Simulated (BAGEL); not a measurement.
# Si2NH5Cl (SMILES [SiH2]N[SiH2]Cl) at ROHF/6-31G(d) (density fitting with qzvpp-jkfit, spherical functions)

Aim: the vertical doublet–quartet gap of Si2NH5Cl at ROHF/6-31G* (density fitting with qzvpp-jkfit, spherical functions), from 2 runs. 

The results are computed with BAGEL 1.2.2.

## Step 1: The system as given

Si2NH5Cl: 9 atoms, total charge 0, spin state doublet. As SMILES, `[SiH2]N[SiH2]Cl`. The coordinates come from a PBE0-D4/def2-TZVP relaxation. This is one conformer, not always the lowest.

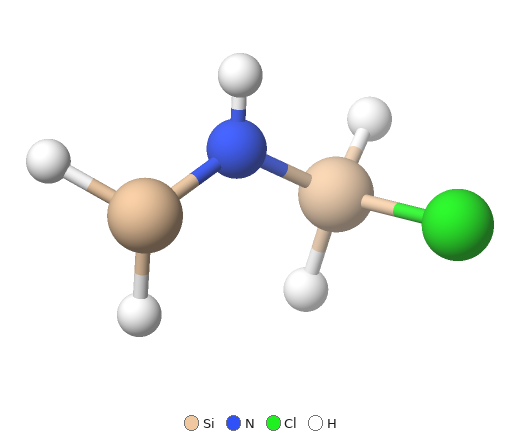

Viewed from a chosen angle; silicon light orange, nitrogen blue, chlorine green, hydrogen white.

## Step 2: The energy at ROHF/6-31G(d) (density fitting with qzvpp-jkfit, spherical functions)

Contents of hf.json:

```json
{ "bagel": [

{
  "title": "molecule",
  "basis": "6-31gs.json",
  "df_basis": "qzvpp-jkfit",
  "angstrom": "true",
  "geometry": [
    { "atom": "Si", "xyz": [       0.495000,       1.589200,       0.724700 ] },
    { "atom": "N", "xyz": [       0.423900,       0.307300,      -0.444400 ] },
    { "atom": "Si", "xyz": [      -0.338100,      -1.219300,      -0.282400 ] },
    { "atom": "Cl", "xyz": [       0.861400,      -2.626900,       0.629700 ] },
    { "atom": "H", "xyz": [       0.451800,       2.902100,       0.014500 ] },
    { "atom": "H", "xyz": [      -0.690400,       1.420800,       1.611100 ] },
    { "atom": "H", "xyz": [       1.069600,       0.391300,      -1.218800 ] },
    { "atom": "H", "xyz": [      -1.531100,      -1.054100,       0.572500 ] },
    { "atom": "H", "xyz": [      -0.653600,      -1.756500,      -1.624100 ] }
  ]
},

{
  "title": "rohf",
  "nopen": 1
},

{
  "title": "print",
  "file": "orbitals.molden",
  "orbitals": "true"
}

]}
```

The basis set 6-31G* is read from a file made from the Basis Set Exchange's data (not shown).

Command:

```bash
$ BAGEL_NUM_THREADS=1 BAGEL hf.json > hf.out
```

The log of the run:

```text
* using 1 threads per process

  ===============================================================
  ===============================================================

  *** Geometry ***

  { "atom" : "Si", "xyz" : [      0.935414,      3.003153,      1.369485 ] },
  { "atom" : "N", "xyz" : [      0.801055,      0.580713,     -0.839794 ] },
  { "atom" : "Si", "xyz" : [     -0.638916,     -2.304143,     -0.533659 ] },
  { "atom" : "Cl", "xyz" : [      1.627810,     -4.964122,      1.189961 ] },
  { "atom" : "H", "xyz" : [      0.853778,      5.484174,      0.027401 ] },
  { "atom" : "H", "xyz" : [     -1.304667,      2.684923,      3.044538 ] },
  { "atom" : "H", "xyz" : [      2.021251,      0.739450,     -2.303198 ] },
  { "atom" : "H", "xyz" : [     -2.893360,     -1.991960,      1.081868 ] },
  { "atom" : "H", "xyz" : [     -1.235125,     -3.319304,     -3.069104 ] },

  Number of auxiliary basis functions:      551

  Since a DF basis is specified, we compute 2- and 3-index integrals:
    o Being stored without compression. Storage requirement is 0.027 GB

  Number of basis functions:       78
  Number of electrons      :       57

    * METHOD: MOLECULE                             0.33

  *** Open-shell HF ***

  === Nuclear Repulsion ===
   262.1209111005

      * DIIS with orbital gradients will be used.

  === ROHF iteration (6-31gs.json) ===
      0      -1094.54721515          0.03475938           0.17
      1      -1094.66932479          0.02176567           0.16
      2      -1094.70332846          0.01395848           0.16
      3      -1094.72580023          0.00105618           0.17
      4      -1094.72621695          0.00035313           0.16
      5      -1094.72633643          0.00013159           0.16
      6      -1094.72635946          0.00003061           0.17
      7      -1094.72637668          0.00000774           0.17
      8      -1094.72638011          0.00000291           0.16
      9      -1094.72638055          0.00000111           0.17
     10      -1094.72638069          0.00000046           0.17
     11      -1094.72638071          0.00000019           0.17
     12      -1094.72638070          0.00000007           0.17
     13      -1094.72638070          0.00000002           0.16
     14      -1094.72638070          0.00000001           0.16
    * SCF iteration converged.

    * S^2 (ROHF) is 0.7500

    * Permanent dipole moment:
           (    0.068165,    -0.653235,     0.526030) a.u.

    * METHOD: ROHF                                 2.68

    * METHOD: PRINT                                0.02

  ===============================================================
```

Wall time 3.3 s (1 thread of Arm Neoverse V1, shared host); peak memory 0.13 GiB.

## Step 3: The quartet, same level

Contents of hf.json:

```json
{ "bagel": [

{
  "title": "molecule",
  "basis": "6-31gs.json",
  "df_basis": "qzvpp-jkfit",
  "angstrom": "true",
  "geometry": [
    { "atom": "Si", "xyz": [    0.495000,    1.589200,    0.724700 ] },
    { "atom": "N", "xyz": [    0.423900,    0.307300,   -0.444400 ] },
    { "atom": "Si", "xyz": [   -0.338100,   -1.219300,   -0.282400 ] },
    { "atom": "Cl", "xyz": [    0.861400,   -2.626900,    0.629700 ] },
    { "atom": "H", "xyz": [    0.451800,    2.902100,    0.014500 ] },
    { "atom": "H", "xyz": [   -0.690400,    1.420800,    1.611100 ] },
    { "atom": "H", "xyz": [    1.069600,    0.391300,   -1.218800 ] },
    { "atom": "H", "xyz": [   -1.531100,   -1.054100,    0.572500 ] },
    { "atom": "H", "xyz": [   -0.653600,   -1.756500,   -1.624100 ] }
  ]
},
{
  "title": "rohf",
  "nopen": 3
},
{
  "title": "print",
  "file": "orbitals.molden",
  "orbitals": "true"
}

]}
```

The basis set 6-31G* is read from a file made from the Basis Set Exchange's data (not shown).

Command:

```bash
$ BAGEL_NUM_THREADS=1 BAGEL hf.json > hf.out
```

The log of the run:

```text
* using 1 threads per process

  ===============================================================
  ===============================================================

  *** Geometry ***

  { "atom" : "Si", "xyz" : [      0.935414,      3.003153,      1.369485 ] },
  { "atom" : "N", "xyz" : [      0.801055,      0.580713,     -0.839794 ] },
  { "atom" : "Si", "xyz" : [     -0.638916,     -2.304143,     -0.533659 ] },
  { "atom" : "Cl", "xyz" : [      1.627810,     -4.964122,      1.189961 ] },
  { "atom" : "H", "xyz" : [      0.853778,      5.484174,      0.027401 ] },
  { "atom" : "H", "xyz" : [     -1.304667,      2.684923,      3.044538 ] },
  { "atom" : "H", "xyz" : [      2.021251,      0.739450,     -2.303198 ] },
  { "atom" : "H", "xyz" : [     -2.893360,     -1.991960,      1.081868 ] },
  { "atom" : "H", "xyz" : [     -1.235125,     -3.319304,     -3.069104 ] },

  Number of auxiliary basis functions:      551

  Since a DF basis is specified, we compute 2- and 3-index integrals:
    o Being stored without compression. Storage requirement is 0.027 GB

  Number of basis functions:       78
  Number of electrons      :       57

    * METHOD: MOLECULE                             0.33

  *** Open-shell HF ***

  === Nuclear Repulsion ===
   262.1209111005

      * DIIS with orbital gradients will be used.

  === ROHF iteration (6-31gs.json) ===
      0      -1094.10742242          0.03780783           0.17
      1      -1094.17790176          0.04137090           0.17
      2      -1094.24578766          0.03345261           0.17
      3      -1094.43943751          0.00629844           0.17
      4      -1094.46315164          0.00327382           0.17
      5      -1094.47429838          0.00159784           0.17
      6      -1094.47644353          0.00066142           0.17
      7      -1094.47692523          0.00046785           0.17
      8      -1094.47717349          0.00033195           0.17
      9      -1094.47730579          0.00014301           0.17
     10      -1094.47732780          0.00005506           0.17
     11      -1094.47733652          0.00002393           0.17
     12      -1094.47733760          0.00001362           0.17
     13      -1094.47733772          0.00000813           0.17
     14      -1094.47733788          0.00000481           0.17
     15      -1094.47733769          0.00000301           0.17
     16      -1094.47733763          0.00000185           0.17
     17      -1094.47733765          0.00000111           0.17
     18      -1094.47733766          0.00000052           0.17
     19      -1094.47733762          0.00000027           0.17
     20      -1094.47733762          0.00000011           0.17
     21      -1094.47733762          0.00000004           0.17
     22      -1094.47733762          0.00000002           0.17
     23      -1094.47733762          0.00000001           0.17
     24      -1094.47733762          0.00000001           0.17
    * SCF iteration converged.

    * S^2 (ROHF) is 3.7500

    * Permanent dipole moment:
           (    0.399953,     0.339912,     0.927267) a.u.

    * METHOD: ROHF                                 4.41

    * METHOD: PRINT                                0.02

  ===============================================================
```

Run time: 5.1 s. Hardware: 1 thread of Arm Neoverse V1, shared host; peak memory 0.13 GiB.

## Step 4: Results

Level: ROHF/6-31G* (density fitting with qzvpp-jkfit, spherical functions).

```
                                        quantity           value
                           doublet: total energy  -1094.72638 Eh
                          doublet: dipole moment          2.14 D
                                   doublet: ⟨S²⟩           0.750
                           quartet: total energy  -1094.47734 Eh
                          quartet: dipole moment          2.71 D
                                   quartet: ⟨S²⟩           3.750
vertical energy of the quartet above the doublet        6.777 eV
```

What this shows: At this shape the quartet lies 6.78 eV (654 kJ/mol) above the doublet.
